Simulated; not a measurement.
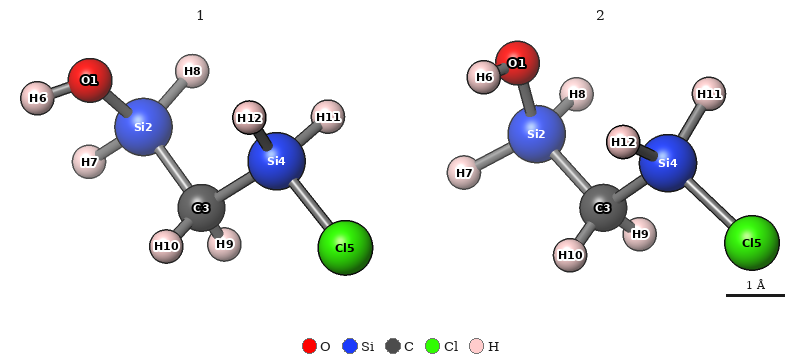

Two geometries of CH7ClOSi2 (coarse preliminary run), drawn at one scale. One is the start of a relaxation, the other its converged end. A ball-and-stick model, seen from a free direction.

Method: RKS PBE-D4/def2-SVP. Set-up: force threshold 0.03 eV/Å; at most 200 steps.

Q: Which one is relaxed?

A: Structure 2 is the relaxed one. The start comes from a force field. After 18 accepted moves (19 points after the start) the energy has fallen by 35.1 kJ/mol. The largest force component goes from 1.4 to 0.025 eV/Å. The line search rejected the trial step at point 9 of the run, counted from 0. The atom that moves furthest after the best rigid fit is H6 (0.98 Å). Largest moves by element: H 0.98 Å, O 0.61 Å, Si 0.27 Å, Cl 0.14 Å, C 0.14 Å. Some distances before and after: C3–Si4 1.810 → 1.883 Å, Si4–H11 1.444 → 1.500 Å, C3–H9 1.064 → 1.112 Å, Si2–C3 1.862 → 1.892 Å. Bond angles that change, for instance: Si2–C3–Si4 104.7° → 111.8°, O1–Si2–H8 109.4° → 104.7°, O1–Si2–H7 107.4° → 111.7°. Among other motions, groups turn about Si2–C3 by about 40°, O1–Si2 by about 25°.

Run time: the run behind this (12 atoms in its input) needed 32 s (wall time) on 4 threads of Arm Neoverse V2. The command was `dft run in.yaml --threads 4 --pin off --events-out ev --progress --plain --max-ram 10444MiB`. The host was shared, and the program was a development build.
